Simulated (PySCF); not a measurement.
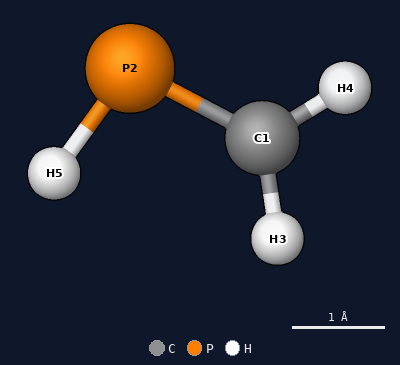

Starting structure of CH3P. The picture is a ball-and-stick view, seen face on.

The start comes from GFN2-xTB. Its atoms were then displaced at random by about 0.01 Å.

Theory: PBE0-D3(BJ)/def2-SVP geometry optimisation, gas phase in PySCF 2.14.0, density-fitted response routines.

```xyz
5

C    -0.5227   -0.0072   -0.2053
P     0.8851   -0.7795    0.0706
H    -0.6422    0.9955   -0.6584
H    -1.4419   -0.4521    0.0522
H     1.7552    0.2093   -0.4355
```

> Predict the outcome.

Over 4 geometry steps the energy falls by 7.27 kJ/mol. H4 moves most after the best rigid fit: 0.046 Å. By element the largest moves are H 0.046 Å, C 0.023 Å, P 0.016 Å. Near-neighbour distances that change, for instance: C1–H4 1.053 → 1.096 Å, C1–P2 1.629 → 1.666 Å, P2–H5 1.411 → 1.436 Å, C1–H3 1.107 → 1.095 Å. Among the angles between lasting bonds that change: H3–C1–H4 112.9° → 115.5°.

History of the run:

```tsv
step	E − E(0), kJ/mol
0	0.00
1	-7.10
2	-7.26
3	-7.27
4	-7.27
```

The structure at the end:

```xyz
5

C    -0.5362    0.0098   -0.2113
P     0.8975   -0.7896    0.0735
H    -0.6306    1.0025   -0.6632
H    -1.4799   -0.4745    0.0650
H     1.7828    0.2178   -0.4403
```

Run time: the PBE0-D3(BJ)/def2-SVP geometry optimisation behind this (5 atoms in its input) took 2.1 s of wall time on one thread of Intel Xeon 6975P-C, with a peak memory of 0.26 GiB. The host was shared, so the time is rough.
